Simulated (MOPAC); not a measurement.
# PM7 run of C3H10OSi (SMILES CO[SiH](C)C)

What is the vertical ionisation energy of C3H10OSi at PM7? 

The results are computed with MOPAC 23.2.5.

10 further runs of the same task are left out: 10 set aside as unsound or not needed.

## Step 1: The system as given

The species is C3H10OSi (15 atoms), meant as a singlet with charge 0. As SMILES, `CO[SiH](C)C`. Geometry: optimised at PM7. This is one conformer, not always the lowest.

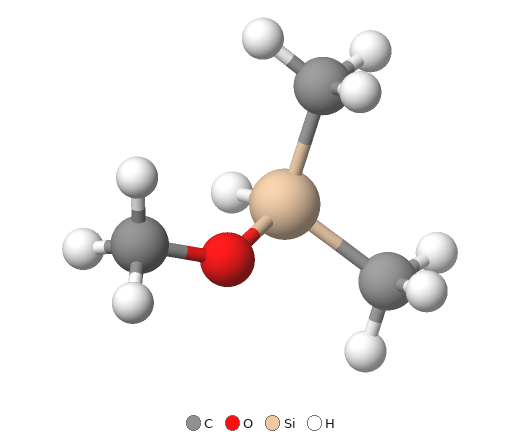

Viewed from a chosen angle; carbon grey, oxygen red, silicon light orange, hydrogen white.

## Step 2: The harmonic vibrations at PM7

Contents of mol.mop:

```
pm7 force thermo(298,398,100) threads=1 aux(precision=6)
C3H10OSi, PM7

C     -0.953539 +1     0.001985 +1     2.156467 +1
O      0.047506 +1    -0.208234 +1     1.203189 +1
Si     0.000652 +1    -0.421642 +1    -0.391152 +1
C      1.765273 +1    -0.835336 +1    -0.807879 +1
C     -0.545354 +1     1.123855 +1    -1.286156 +1
H     -1.650423 +1    -0.848004 +1     2.205238 +1
H     -0.395924 +1     0.077098 +1     3.107390 +1
H     -1.495523 +1     0.941714 +1     1.974117 +1
H     -0.877987 +1    -1.513038 +1    -0.793998 +1
H      2.431465 +1    -0.013621 +1    -0.478663 +1
H      1.930522 +1    -0.992904 +1    -1.887313 +1
H      2.094242 +1    -1.750376 +1    -0.279647 +1
H      0.071615 +1     1.984516 +1    -0.964351 +1
H     -0.446741 +1     1.039567 +1    -2.382177 +1
H     -1.598620 +1     1.374936 +1    -1.070953 +1
```

Run with:

```console
$ mopac mol.mop
```

mol.out:

```text
MOPAC v23.2.5
PM7 CALCULATION RESULTS
[...]
           Empirical Formula: C3 H10 O Si  =    15 atoms
      MOLECULAR POINT GROUP   :   C1
[...]
 DIPOLE           X         Y         Z       TOTAL
 POINT-CHG.    -0.612     1.534    -0.202     1.664
 HYBRID         0.037    -0.755     0.674     1.013
 SUM           -0.575     0.779     0.472     1.077
          GRADIENT NORM =   0.02126
[...]
          ZERO POINT ENERGY      71.183 KCAL/MOL
[...]
 FREQUENCY            62.39         C  1 -- H  6         +20.3% (820.8%)     40.6%
[...]
 FREQUENCY            90.01         C  1 -- H  7         +22.4% (589.1%)     13.4%
[...]
 FREQUENCY          2648.32         C  5 -- H 14         +31.7% ( 58.1%)     98.4%
[...]
 FREQUENCY          2732.33         C  1 -- H  7         +37.6% ( 58.9%)     96.8%
[...]
 FREQUENCY          2740.02         C  4 -- H 11         +26.0% ( 48.9%)     96.9%
[...]
 FREQUENCY          2744.78         C  5 -- H 14         +25.8% ( 48.7%)     96.8%
[...]
   TEMP. (K)   PARTITION FUNCTION   H.O.F.    ENTHALPY  HEAT CAPACITY ENTROPY
                                   KCAL/MOL   CAL/MOLE    CAL/K/MOL  CAL/K/MOL
 298.00  VIB.     0.4852D+03                  3800.2825    23.3524    25.0428
         ROT.     0.1556D+06                   888.2803     2.9808    26.7382
         INT.     0.7551D+08                  4688.5628    26.3332    51.7809
         TRA.     0.8282D+27                  1480.4672     4.9680    39.4082
         TOT.                      -91.076    6169.0299    31.3012    91.1892
 298.00  VIB.     0.4852D+03                  3800.2825    23.3524    25.0428
         ROT.     0.1556D+06                   888.2803     2.9808    26.7382
[...]
           FORCE CONSTANT IN CARTESIAN COORDINATES (Millidynes/A)
    ATOM   CHEMICAL       X               Y               Z
   NUMBER   SYMBOL  FORCE CONSTANT  FORCE CONSTANT  FORCE CONSTANT
      1       C        7.260566        6.075304        6.091361
      2       O        7.948876        2.508541        0.693217
      3      Si        5.462618        5.639239        4.982887
      4       C        5.322402        5.529069        5.743621
      5       C        5.807205        5.689064        5.124223
      6       H        1.291788        1.235157        2.829851
      7       H        1.046346        3.755639        0.567379
      8       H        1.290374        1.193497        2.873860
      9       H        0.349467        1.485776        1.874696
     10       H        0.621791        2.076767        2.411493
[...]
 * JOB ENDED NORMALLY *
[...]
```

Wall time 0.24 s (1 thread of AMD EPYC 9R45 (Zen 5), shared host).

## Step 3: The doublet cation: the energy at PM7

Contents of c3h10osi.mop:

```
PM7 DOUBLET 1SCF DISP CHARGE=1 AUX(PRECISION=9) THREADS=1
energy of C3H10OSi

C     -0.953539 1     0.001985 1     2.156467 1
O      0.047506 1    -0.208234 1     1.203189 1
Si     0.000652 1    -0.421642 1    -0.391152 1
C      1.765273 1    -0.835336 1    -0.807879 1
C     -0.545354 1     1.123855 1    -1.286156 1
H     -1.650423 1    -0.848004 1     2.205238 1
H     -0.395924 1     0.077098 1     3.107390 1
H     -1.495523 1     0.941714 1     1.974117 1
H     -0.877987 1    -1.513038 1    -0.793998 1
H      2.431465 1    -0.013621 1    -0.478663 1
H      1.930522 1    -0.992904 1    -1.887313 1
H      2.094242 1    -1.750376 1    -0.279647 1
H      0.071615 1     1.984516 1    -0.964351 1
H     -0.446741 1     1.039567 1    -2.382177 1
H     -1.598620 1     1.374936 1    -1.070953 1
```

Run with:

```console
$ mopac c3h10osi.mop
```

c3h10osi.out (excerpt; [...] marks lines left out):

```text
MOPAC v23.2.5
PM7 CALCULATION RESULTS
[...]
           Empirical Formula: C3 H10 O Si  =    15 atoms
      MOLECULAR POINT GROUP   :   C1
[...]
     SCF FIELD WAS ACHIEVED
[...]
                              SUM =        137.00365 KCAL/MOL = FINAL HEAT OF FORMATION
          TOTAL ENERGY            =       -891.82106 EV
          ELECTRONIC ENERGY       =      -3344.14261 EV
          CORE-CORE REPULSION     =       2452.32156 EV
          COSMO AREA              =        139.44 SQUARE ANGSTROMS
          COSMO VOLUME            =        131.03 CUBIC ANGSTROMS
          IONIZATION POTENTIAL    =         16.290859 EV
          ALPHA SOMO LUMO (EV)    =        -16.370 -5.563
          BETA  SOMO LUMO (EV)    =        -16.291 -9.380
          NO. OF ALPHA ELECTRONS  =         16
          NO. OF BETA  ELECTRONS  =         15
          MOLECULAR WEIGHT        =         90.1969         POINT GROUP:  C1
[...]
                             CARTESIAN COORDINATES
   1    C       -0.953539000     0.001985000     2.156467000
[...]
              NET ATOMIC CHARGES AND DIPOLE CONTRIBUTIONS
  ATOM NO.   TYPE          CHARGE      No. of ELECS.   s-Pop       p-Pop       d-Pop
    1          C          -0.197082        4.1971     1.10669     3.09039
    2          O          -0.043389        6.0434     1.76773     4.27565
    3         Si           0.276228        3.7238     0.83854     2.62194     0.26329
    4          C          -0.546944        4.5469     1.04953     3.49742
    5          C          -0.497433        4.4974     1.05848     3.43896
    6          H           0.225161        0.7748     0.77484
    7          H           0.205809        0.7942     0.79419
    8          H           0.227455        0.7725     0.77254
    9          H           0.139389        0.8606     0.86061
   10          H           0.194945        0.8051     0.80506
   11          H           0.211275        0.7887     0.78873
   12          H           0.197886        0.8021     0.80211
[...]
 DIPOLE           X         Y         Z       TOTAL
 POINT-CHG.    -2.695     0.313     1.978     3.358
 HYBRID         0.471     0.524     0.390     0.805
 SUM           -2.224     0.837     2.368     3.355
[...]
                    (S**2)  =    0.762786
[...]
 * JOB ENDED NORMALLY *
[...]
```

Wall time 0.04 s (1 thread of AMD EPYC 9R45 (Zen 5), shared host).

## Step 4: What came out

At PM7:

```
                                          quantity           value
                     run 2, PM7: heat of formation  -91.1 kcal/mol
            run 2, PM7: lowest harmonic wavenumber         62 cm⁻¹
           run 2, PM7: highest harmonic wavenumber       2745 cm⁻¹
                     run 2, PM7: zero-point energy    297.8 kJ/mol
                      doublet cation: total energy    -32.77382 Eh
        doublet cation: HOMO energy (over α and β)       -16.29 eV
        doublet cation: LUMO energy (over α and β)        -9.38 eV
                 doublet cation: dispersion energy    -3.70 kJ/mol
                 doublet cation: heat of formation  137.0 kcal/mol
                              doublet cation: ⟨S²⟩           0.763
vertical ionisation energy (to the doublet cation)        9.890 eV
```

In words: The vertical ionisation energy comes to 9.89 eV (954 kJ/mol). All 39 modes (run 2, PM7) are real, so the shape is a minimum at this level.
